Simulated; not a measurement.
## A ladder of settings on Σ13 (510)[001] symmetric tilt boundary in BaF2 (156 atoms)

One fixed geometry of Σ13 (510)[001] symmetric tilt boundary in BaF2 (156 atoms) is solved on a ladder of settings. A setting counts as converged where the r.m.s. difference of forces stays under 1 % of the r.m.s. force.

Method: Kohn-Sham DFT, PBE, PAW (set soft_2), plane waves.

## 1. The structure

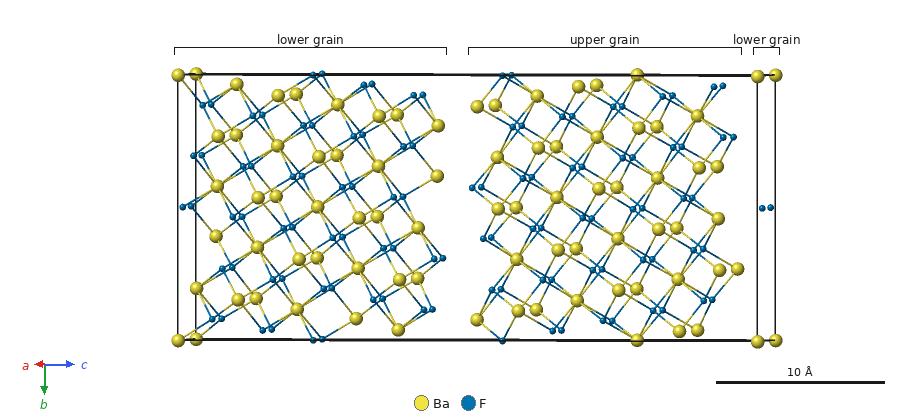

Start, viewed from the side, with the c axis across the page; barium yellow, fluorine blue. Bonds to atoms that aren't drawn are left out. Some periodic images of atoms are drawn too.

The cell holds 156 atoms: 52 Ba and 104 F. Its edges and angles: a = 6.200 Å, b = 15.807 Å, c = 35.054 Å, α = 90.0°, β = 90.0°, γ = 90.0°. It derives from BaF2 (fluorite-type). Fluorite-type BaF2 (a = 6.2 Å); two grains mirrored in (510), tilt axis [001], misorientation 22.62 deg; 1 x 1 boundary periods, 1 lattice periods a grain, two boundaries a cell, upper grain shifted by [0.5, 0.925] of the boundary cell and opened by 1.72 Å, no atom removed; not relaxed, displaced by a Gaussian of 0.02 Å. Regions: lower grain, 78 atoms (26 Ba and 52 F); upper grain, 78 atoms (26 Ba and 52 F).

Before any run, some limits are plain. The host structure and its lattice constant were typed by rule, without a check against the phase diagram. The levels lack spin–orbit coupling, which is large for the heavy elements here.

## 2. Plane-wave single point

This run is the reference for what follows, at a cutoff of 420 eV.

input.yaml

```yaml
crystal:
  lattice:
    - [6.2, 0.0, 0.0]
    - [0.0, 15.80696, 0.0]
    - [0.0, 0.0, 35.05392]
  atoms:
    - { symbol: Ba, position: [0.01053, 0.92231, 0.27653] }
    - { symbol: F, position: [0.2522, 0.8462, 0.32945] }
    - { symbol: F, position: [0.74128, 0.69334, 0.43411] }
    - { symbol: Ba, position: [0.99938, 0.77044, 0.3821] }
    - { symbol: F, position: [0.24539, 0.69264, 0.43347] }
    - { symbol: F, position: [0.748, 0.53659, 0.08631] }
    - { symbol: Ba, position: [0.50378, 0.96222, 0.36448] }
    - { symbol: F, position: [0.75089, 0.8848, 0.41652] }
    - { symbol: F, position: [0.24684, 0.72954, 0.0701] }
    - { symbol: Ba, position: [0.00183, 0.84744, 0.1037] }
    - { symbol: F, position: [0.25344, 0.7708, 0.15636] }
    - { symbol: F, position: [0.75162, 0.61454, 0.25899] }
    - { symbol: Ba, position: [0.0001, 0.69419, 0.20882] }
    - { symbol: F, position: [0.2507, 0.61409, 0.26033] }
    - { symbol: F, position: [0.75014, 0.46062, 0.36411] }
    - { symbol: Ba, position: [0.00344, 0.53809, 0.31266] }
    - { symbol: F, position: [0.25103, 0.4612, 0.36472] }
    - { symbol: F, position: [0.75595, 0.30643, 0.01906] }
    - { symbol: Ba, position: [0.00653, 0.38475, 0.41628] }
    - { symbol: F, position: [0.2513, 0.30685, 0.01767] }
    - { symbol: F, position: [0.74798, 0.15526, 0.12123] }
    - { symbol: Ba, position: [0.50565, 0.88546, 0.19005] }
    - { symbol: F, position: [0.74877, 0.8063, 0.24335] }
    - { symbol: F, position: [0.24639, 0.6558, 0.34764] }
    - { symbol: Ba, position: [0.50361, 0.73024, 0.29511] }
    - { symbol: F, position: [0.75307, 0.65292, 0.34683] }
    - { symbol: F, position: [0.2474, 0.49931, 0.999] }
    - { symbol: Ba, position: [0.50448, 0.57755, 0.39874] }
    - { symbol: F, position: [0.74763, 0.4998, 3.0e-05] }
    - { symbol: F, position: [0.25072, 0.34782, 0.10306] }
    - { symbol: Ba, position: [0.00866, 0.6132, 0.03458] }
    - { symbol: F, position: [0.25284, 0.53856, 0.08704] }
    [... 118 atom lines left out ...]
    - { symbol: Ba, position: [0.49784, 0.92327, 0.50019] }
    - { symbol: F, position: [0.74804, 0.84904, 0.8994] }
    - { symbol: F, position: [0.24489, 0.69504, 0.79485] }
    - { symbol: Ba, position: [0.99402, 0.96326, 0.86501] }
    - { symbol: F, position: [0.24957, 0.8872, 0.81277] }
    - { symbol: F, position: [0.74748, 0.73393, 0.70771] }
kpoints:
  mp_grid: { grid: [2, 1, 1] }
hamiltonian:
  xc: pbe
scf:
  occupations: { method: gaussian, width: 0.025 }
output:
  forces: true
  stress: true
  populations: true
  dos:
    method: { smearing: { sigma: 0.08 } }
    de: 0.1
    projected:
      site_lists:
        Ba: [Ba]
        F: [F]
        lower_grain: [0, 1, 2, 3, 4, 5, 6, 7, 8, 9, 10, 11, 12, 13, 14, 15, 16, 17, 18, 19, 20, 21, 22, 23, 24, 25, 26, 27, 28, 29, 30, 31, 32, 33, 34, 35, 36, 37, 38, 39, 40, 41, 42, 43, 44, 45, 46, 47, 48, 49, 50, 51, 52, 53, 54, 55, 56, 57, 58, 59, 60, 61, 62, 63, 64, 65, 66, 67, 68, 69, 70, 71, 72, 73, 74, 75, 76, 77]
        upper_grain: [78, 79, 80, 81, 82, 83, 84, 85, 86, 87, 88, 89, 90, 91, 92, 93, 94, 95, 96, 97, 98, 99, 100, 101, 102, 103, 104, 105, 106, 107, 108, 109, 110, 111, 112, 113, 114, 115, 116, 117, 118, 119, 120, 121, 122, 123, 124, 125, 126, 127, 128, 129, 130, 131, 132, 133, 134, 135, 136, 137, 138, 139, 140, 141, 142, 143, 144, 145, 146, 147, 148, 149, 150, 151, 152, 153, 154, 155]
  eigenvalues: true
  write_density: true
  write_potential: true
  volumetric_format: npy
  elf: true
```

Run with:

```bash
dft run input.yaml --threads 4 --pin off --max-ram 15872MiB --backend cpu --events-out ev --progress --plain --runs-dir out
```

Numbers of over 12 decimals in the logs are rounded to 6 here.

The program printed:

```text
Engine: dft, x86_64-unknown-linux-gnu
Pseudopotentials: kind: paw
Pseudopotential: Ba, paw, valence charge 10, recommended cutoff 420 eV (normal), Ba.paw
Pseudopotential: F, paw, valence charge 7, recommended cutoff 420 eV (normal), F.paw
[... 5 lines on functional and potentials left out ...]
Crystal: 156 atoms, lattice volume = 3435.395 Å³
Basis set: ecut = 420 eV, 67265 PW (Γ), exchange–correlation on 90×216×480 points (8 copies of the dense FFT grid, shifted against one another)
Bands: 780, of which v1, the nominal top of the filled ones, is band 624 counted from 1 (623 counted from 0)
Symmetry: 1 space group operations
Space group: P1 (ITA 1), of the structure as read, at distance tolerance 1.5e-4 Å
k-points: 2
[... 5 lines on functional and potentials left out ...]
Initial density: superposition of atomic densities (neutral atoms: chi_scale 0, normalization atom), corrected by the library's trained network
Initial wavefunctions: pseudopotential atomic-orbital guess
Functional: x = pbe(κ = 0.804, μ = 0.219515), c = pbe(β = 0.066725)
SCF iter   1: F=—  HF=-393727.465355 eV  |F-HF|=—  |Δ(HF+E_count)|=         —  Δρ=1.26e-2  dr2=7.60e0  ethr=1.77e-3  ⟨swp⟩=7.0  Hψ=7174  notcnv=0  defer=228
preconditioner: auto → Resta (q_TF=auto, 2.305 Å⁻¹)  ε∞=3.4  [insulator: Δε(μ)=0.187 eV  Ē_g=13.587 eV  σ=0.025 eV  W_gap=1.00  n_scr=726 (ndim 8)  ℏωp=21.1 eV  f_vac=0.168  D(μ)=0.00/eV (n_scr^D=0)  ε∞_Penn≈3.4]
SCF iter   2: F=—  HF=-393730.640611 eV  |F-HF|=—  |Δ(HF+E_count)|=    3.18e0  Δρ=4.47e-2  dr2=1.16e2  ethr=6.09e-4  ⟨swp⟩=3.0  Hψ=2862  notcnv=0  defer=298  recentre
preconditioner: auto → LDOS  [metal: Δε(μ)=0.011 eV  Ē_g=11.752 eV  σ=0.025 eV  W_gap=0.24  n_scr=726 (ndim 8)  ℏωp=19.9 eV  f_vac=0.169  D(μ)=116.40/eV (n_scr^D=890)  β→1.0]
SCF iter   3: F=—  HF=-393727.193755 eV  |F-HF|=—  |Δ(HF+E_count)|=    3.45e0  Δρ=9.90e-3  dr2=1.51e1  ethr=6.09e-4  ⟨swp⟩=2.0  Hψ=2750  notcnv=0  defer=298
SCF iter   4: F=—  HF=-393727.000805 eV  |F-HF|=—  |Δ(HF+E_count)|=   1.93e-1  Δρ=1.41e-2  dr2=7.63e0  ethr=6.09e-4  ⟨swp⟩=2.0  Hψ=1804  notcnv=0  defer=297
SCF iter   5: F=—  HF=-393726.749601 eV  |F-HF|=—  |Δ(HF+E_count)|=   2.51e-1  Δρ=5.70e-3  dr2=3.69e0  ethr=6.09e-4  ⟨swp⟩=1.0  Hψ=1262  notcnv=0  defer=297
SCF iter   6: F=—  HF=-393726.911878 eV  |F-HF|=—  |Δ(HF+E_count)|=   1.62e-1  Δρ=1.24e-2  dr2=6.29e0  ethr=2.96e-4  ⟨swp⟩=2.0  Hψ=1274  notcnv=0  defer=298
SCF iter   7: F=—  HF=-393726.629805 eV  |F-HF|=—  |Δ(HF+E_count)|=   2.82e-1  Δρ=4.24e-3  dr2=7.48e-1  ethr=2.96e-4  ⟨swp⟩=2.0  Hψ=1838  notcnv=0  defer=298
SCF iter   8: F=—  HF=-393726.629015 eV  |F-HF|=—  |Δ(HF+E_count)|=   7.90e-4  Δρ=2.81e-3  dr2=4.03e-1  ethr=5.99e-5  ⟨swp⟩=2.0  Hψ=1271  notcnv=0  defer=298
SCF iter   9: F=—  HF=-393726.659969 eV  |F-HF|=—  |Δ(HF+E_count)|=   3.10e-2  Δρ=8.83e-3  dr2=3.66e0  ethr=3.23e-5  ⟨swp⟩=2.0  Hψ=1308  notcnv=0  defer=298  recentre
SCF iter  10: F=—  HF=-393726.638420 eV  |F-HF|=—  |Δ(HF+E_count)|=   2.15e-2  Δρ=7.13e-3  dr2=2.31e0  ethr=3.23e-5  ⟨swp⟩=1.5  Hψ=1263  notcnv=0  defer=298
[...]
SCF iter  33: F=—  HF=-393726.584247 eV  |F-HF|=—  |Δ(HF+E_count)|=   1.60e-6  Δρ=1.01e-5  dr2=3.83e-6  ethr=4.25e-10  ⟨swp⟩=2.0  Hψ=2417  notcnv=0  defer=292
SCF iter  34: F=—  HF=-393726.584248 eV  |F-HF|=—  |Δ(HF+E_count)|=   6.56e-7  Δρ=6.40e-6  dr2=1.42e-6  ethr=3.07e-10  ⟨swp⟩=2.0  Hψ=2295  notcnv=0  defer=292
SCF iter  35: F=—  HF=-393726.584248 eV  |F-HF|=—  |Δ(HF+E_count)|=   1.51e-7  Δρ=5.56e-6  dr2=1.38e-6  ethr=1.14e-10  ⟨swp⟩=2.0  Hψ=1677  notcnv=0  defer=292
SCF iter  36: F=—  HF=-393726.584248 eV  |F-HF|=—  |Δ(HF+E_count)|=   7.89e-8  Δρ=4.18e-6  dr2=6.34e-7  ethr=1.10e-10  ⟨swp⟩=1.5  Hψ=1269  notcnv=0  defer=292
SCF iter  37: F=—  HF=-393726.584248 eV  |F-HF|=—  |Δ(HF+E_count)|=   6.69e-8  Δρ=3.64e-6  dr2=4.87e-7  ethr=5.08e-11  ⟨swp⟩=2.0  Hψ=1284  notcnv=0  defer=292
SCF iter  38: F=—  HF=-393726.584248 eV  |F-HF|=—  |Δ(HF+E_count)|=   3.78e-8  Δρ=3.06e-6  dr2=3.41e-7  ethr=3.90e-11  ⟨swp⟩=1.0  Hψ=1268  notcnv=0  defer=292
SCF iter  39: F=—  HF=-393726.584248 eV  |F-HF|=—  |Δ(HF+E_count)|=   2.88e-8  Δρ=2.47e-6  dr2=2.16e-7  ethr=2.73e-11  ⟨swp⟩=2.0  Hψ=1285  notcnv=0  defer=292
SCF iter  40: F=—  HF=-393726.584248 eV  |F-HF|=—  |Δ(HF+E_count)|=  6.40e-10  Δρ=2.28e-6  dr2=1.90e-7  ethr=1.73e-11  ⟨swp⟩=1.0  Hψ=1268  notcnv=0  defer=292
SCF iter  41: F=—  HF=-393726.584248 eV  |F-HF|=—  |Δ(HF+E_count)|=   1.20e-8  Δρ=1.92e-6  dr2=1.35e-7  ethr=1.53e-11  ⟨swp⟩=1.0  Hψ=1268  notcnv=0  defer=292
SCF iter  42: F=-393726.584248 eV  HF=-393726.584248 eV  |F-HF|=4.93e-8  |Δ(HF+E_count)|=   8.91e-9  Δρ=1.37e-6  dr2=8.50e-8  ethr=8.01e-12  ⟨swp⟩=24.5  Hψ=15231  notcnv=0
SCF 1 converged in 42 iterations: F = -393726.584248 eV  dr2 = 8.50e-8
  greatest PAW one-centre occupation: 0.956 electrons in one spin orbital (limit 2), on the Ba atom at site 120 (counted from 0), in its partial waves of l = 0
SCF converged after 42 iterations
Free energy (F): -393726.584248 eV
Harris-Foulkes:  -393726.584248 eV  (|F-HF|=4.93e-8)
Internal energy: -393726.559485 eV  (E = F + TS)
E sigma→0 (E₀):  -393726.571866 eV
Entropy (-TS):   -0.024763 eV (-0.159 meV/atom)
Fermi energy:    4.899929 eV
--- Per-component energies (eV) ---
  E_band       = -6506.813323
  E_kinetic    = 30277.357427
  E_local      = -102077.227987  (includes V_loc(G=0)·N_el)
  E_nonlocal   = 10580.953232
  E_hartree    = 40607.755240
  E_xc         = -17132.815861
  E_vxc        = -17803.056496  (∫ρ·V_xc dr)
  E_paw        = -292571.218269  (= ΣΔE_a)
  E_vpaw       = -8700.574759  (= ΣTr[D̂ρ^β])
  E_aug_tail   = 0.214257  (compensation charges beyond the density's cutoff)
  E_ewald      = -63411.577523
  E_smearing   = -0.024763  (= −TS)
  E_closure    = 0.000000  (closes the sum)
  Σ components = -393726.584248   (vs F -393726.584248, Δ=0.00e0)
--- Forces (eV/Å), atoms counted from 1 ---
  atom   1  Ba    -0.28669921    -0.15707674     0.66482521
  atom   2  F      0.07920439    -0.00781581    -0.49990900
  atom   3  F     -0.22891361    -0.82264782    -1.02943117
  atom   4  Ba    -0.02892149     0.65862417     1.92805416
  atom   5  F      0.28134772    -0.80570459    -0.94393639
  atom   6  F      0.35997776     0.81728344    -0.08572126
  atom   7  Ba    -0.13597645    -1.31779644     0.91674578
  atom   8  F     -0.40996035     0.50809590     0.09817964
  atom   9  F      0.37570820     0.27359972    -0.98019682
  atom  10  Ba    -0.05704110     0.31407813     0.99458998
  atom  11  F     -0.09925392    -0.03524493    -0.36333838
  atom  12  F      0.09397372    -0.09928375     0.17765256
  atom  13  Ba     0.00876064    -0.14314832     0.12940744
  atom  14  F     -0.06740936    -0.07710992     0.03946581
[...]
atom 155  F      0.11381335    -0.45565446    -0.14279375
  atom 156  F     -0.06942991    -0.09787501     0.22549979
  max |Σ_I F_I| component: 4.46e-5 eV/Å
--- Stress (GPa, compression-positive) ---
        0.630150       0.009197       0.008792
        0.009197      -0.050465       0.008507
        0.008792       0.008507      -1.112529
  P = ⅓ Tr σ = -0.1776 GPa (-1.776 kbar)
--- Band table (eV) ---
  k-point 0: bands = ["-24.3439", "-24.3208", "-24.1278", "-24.0813", [... 764 levels ...], "11.4857", "11.5119", "11.5143", "11.5227", "11.5254", "11.5406", "11.5460", "11.5775", "11.5820", "11.5924", "11.6029", "11.6080"]
  k-point 1: bands = ["-24.3430", "-24.3200", "-24.1259", "-24.0797", [... 764 levels ...], "11.4635", "11.4646", "11.4713", "11.4758", "11.4839", "11.4880", "11.4923", "11.4981", "11.5012", "11.5109", "11.5160", "11.5299"]
--- Löwdin populations: 156 sites ---
  site symbol       q [e]
     0     Ba      8.2032
     1      F      7.7870
     2      F      7.6397
[...]
155      F      7.7876
  spilling = 0.009970 (of n_electrons = 1248.000000)
```

The job ended after 8.2 min (4 threads of Intel Xeon Platinum 8488C (Sapphire Rapids), shared host; peak memory 12 GiB; 32 min of CPU time).

The program notes that it cut back its work space to fit the memory limit.

The run gave:

```
free energy                             : -393726.5842 eV
free energy per atom                    : -2523.8884 eV/atom
SCF cycles                              : 42
pressure                                : -0.1776 GPa
r.m.s. force component                  : 0.6933 eV/Å
longest force                           : 3.422 eV/Å
Fermi energy                            : 4.9 eV
levels partly filled by over 2 per cent : 4
spilling of the projection              : 0.00997
```

The r.m.s. force component of 0.69 eV/Å and the pressure of -0.18 GPa set the scale for the differences below.

## 3. Dispersion D3(BJ)

Semilocal functionals miss long-range dispersion, so a term for it is added. Such a term doesn't depend on the density, so the levels stay.

This step: Kohn-Sham DFT, PBE+D3(BJ), PAW (set soft_2), plane waves.

input.yaml: that of step 2 with these lines changed.

```diff
@@ -11,2 +11,3 @@
   xc: pbe
+  dispersion: d3bj
 scf:
@@ -18,3 +19,3 @@
   dos:
-    method: { smearing: { sigma: 0.08 } }
+    method: { smearing: { sigma: 0.15 } }
     de: 0.1
@@ -27,5 +28 @@
   eigenvalues: true
-  write_density: true
-  write_potential: true
-  volumetric_format: npy
-  elf: true
```

The program printed:

```text
[...]
Crystal: 156 atoms, lattice volume = 3435.395 Å³
Basis set: ecut = 420 eV, 67265 PW (Γ), exchange–correlation on 90×216×480 points (8 copies of the dense FFT grid, shifted against one another)
Bands: 780, of which v1, the nominal top of the filled ones, is band 624 counted from 1 (623 counted from 0)
Symmetry: 1 space group operations
[...]
k-points: 2
[...]
SCF iter   1: F=—  HF=-393746.505587 eV  |F-HF|=—  |Δ(HF+E_count)|=         —  Δρ=1.26e-2  dr2=7.60e0  ethr=1.77e-3  ⟨swp⟩=7.0  Hψ=7174  notcnv=0  defer=228
[...]
SCF iter  41: F=—  HF=-393745.624479 eV  |F-HF|=—  |Δ(HF+E_count)|=   1.20e-8  Δρ=1.92e-6  dr2=1.35e-7  ethr=1.53e-11  ⟨swp⟩=1.0  Hψ=1268  notcnv=0  defer=292
SCF iter  42: F=-393745.624479 eV  HF=-393745.624479 eV  |F-HF|=4.95e-8  |Δ(HF+E_count)|=   8.85e-9  Δρ=1.37e-6  dr2=8.51e-8  ethr=8.01e-12  ⟨swp⟩=19.5  Hψ=10430  notcnv=0
SCF 1 converged in 42 iterations: F = -393745.624479 eV  dr2 = 8.51e-8
[...]
SCF converged after 42 iterations
Free energy (F): -393745.624479 eV
[...]
Internal energy: -393745.599716 eV  (E = F + TS)
E sigma→0 (E₀):  -393745.612098 eV
Entropy (-TS):   -0.024763 eV (-0.159 meV/atom)
Fermi energy:    4.899929 eV
[...]
Σ components = -393745.624479   (vs F -393745.624479, Δ=0.00e0)
--- Forces (eV/Å), atoms counted from 1 ---
  atom   1  Ba    -0.28584589    -0.15642481     0.65421491
  atom   2  F      0.07919353    -0.00834623    -0.50476683
  atom   3  F     -0.23002575    -0.82035390    -1.03195572
  atom   4  Ba    -0.02904382     0.66346361     1.91484169
[...]
atom 156  F     -0.06959930    -0.09777547     0.22573344
  max |Σ_I F_I| component: 4.45e-5 eV/Å
--- Stress (GPa, compression-positive) ---
       -0.274432       0.009267       0.008722
        0.009267      -0.953653       0.008650
        0.008722       0.008650      -1.990275
  P = ⅓ Tr σ = -1.0728 GPa (-10.728 kbar)
--- Band table (eV) ---
[...]
--- Löwdin populations: 156 sites ---
  site symbol       q [e]
     0     Ba      8.2032
     1      F      7.7870
     2      F      7.6397
[...]
155      F      7.7876
  spilling = 0.009970 (of n_electrons = 1248.000000)
```

Run time: 7.9 min. Hardware: 4 threads; peak memory 12 GiB.

Forces differ from the reference by 4.9 meV/Å r.m.s., 0.71 % of their size; the pressure by -0.90 GPa.

## 4. Cutoff 350 eV

A lower cutoff means fewer plane waves; the question is what that does to the forces. It goes from 420 to 350 eV.

This step: Kohn-Sham DFT, PBE, PAW (set soft_2), plane waves.

input.yaml: that of step 3 with these lines changed.

```diff
@@ -11,3 +11,2 @@
   xc: pbe
-  dispersion: d3bj
 scf:
@@ -19,3 +18,3 @@
   dos:
-    method: { smearing: { sigma: 0.15 } }
+    method: { smearing: { sigma: 0.08 } }
     de: 0.1
@@ -28 +27,3 @@
   eigenvalues: true
+basis:
+  ecutwfc: "350 eV"
```

The program printed:

```text
Warning: basis.ecutwfc = 350 eV is below the records' recommended 420 eV, and the density's cutoff is lower with it unless basis.ecutrho_ratio is high enough to keep the records' density cutoff: compare with a run at a higher cutoff
[...]
Crystal: 156 atoms, lattice volume = 3435.395 Å³
Basis set: ecut = 350 eV, 51161 PW (Γ), exchange–correlation on 80×200×432 points (8 copies of the dense FFT grid, shifted against one another)
Bands: 780, of which v1, the nominal top of the filled ones, is band 624 counted from 1 (623 counted from 0)
Symmetry: 1 space group operations
[...]
k-points: 2
[...]
SCF iter   1: F=—  HF=-393715.683334 eV  |F-HF|=—  |Δ(HF+E_count)|=         —  Δρ=1.38e-2  dr2=7.74e0  ethr=1.77e-3  ⟨swp⟩=6.0  Hψ=6634  notcnv=0  defer=282
[...]
SCF iter  46: F=—  HF=-393714.832876 eV  |F-HF|=—  |Δ(HF+E_count)|=   9.08e-9  Δρ=1.56e-6  dr2=1.01e-7  ethr=1.55e-11  ⟨swp⟩=2.0  Hψ=1559  notcnv=0  defer=298
SCF iter  47: F=-393714.832876 eV  HF=-393714.832876 eV  |F-HF|=3.76e-8  |Δ(HF+E_count)|=   1.56e-8  Δρ=1.26e-6  dr2=6.48e-8  ethr=8.01e-12  ⟨swp⟩=21.5  Hψ=9689  notcnv=0
SCF 1 converged in 47 iterations: F = -393714.832876 eV  dr2 = 6.48e-8
[...]
SCF converged after 47 iterations
Free energy (F): -393714.832876 eV
[...]
Internal energy: -393714.808044 eV  (E = F + TS)
E sigma→0 (E₀):  -393714.820460 eV
Entropy (-TS):   -0.024832 eV (-0.159 meV/atom)
Fermi energy:    4.892519 eV
[...]
Σ components = -393714.832876   (vs F -393714.832876, Δ=0.00e0)
--- Forces (eV/Å), atoms counted from 1 ---
  atom   1  Ba    -0.28140506    -0.15572671     0.66316459
  atom   2  F      0.07776970    -0.00770461    -0.50213691
  atom   3  F     -0.23119300    -0.82330890    -1.02933053
  atom   4  Ba    -0.02607719     0.65989540     1.93136834
[...]
atom 156  F     -0.06881287    -0.09869823     0.22647560
  max |Σ_I F_I| component: 1.74e-4 eV/Å
--- Stress (GPa, compression-positive) ---
        0.618578       0.008627       0.008634
        0.008627      -0.084692       0.008226
        0.008634       0.008226      -1.137081
  P = ⅓ Tr σ = -0.2011 GPa (-2.011 kbar)
--- Band table (eV) ---
[...]
--- Löwdin populations: 156 sites ---
  site symbol       q [e]
     0     Ba      8.2017
     1      F      7.7920
     2      F      7.6437
[...]
155      F      7.7927
  spilling = 0.009620 (of n_electrons = 1248.000000)
```

Wall time 5 min (4 threads); peak memory 11 GiB; 20 min of CPU time.

The program notes that the cutoff lies under the one recommended for these potentials.

Forces differ from the reference by 1.7 meV/Å r.m.s., 0.24 % of their size, well within a tolerance of 1 %; the energy by +75 meV/atom and the pressure by -0.024 GPa.

(Part 1 of 3 ends here.)

[Logs are printed without paths, hosts, clocks, repeated set-up lines and the standing remarks that a program may print on its own settings, such as how far it seeks lower states.]

[Hosts, paths, dates, database ids (printed as entryN), source tags and the programs' standing remarks are cut or masked in the printed files.]
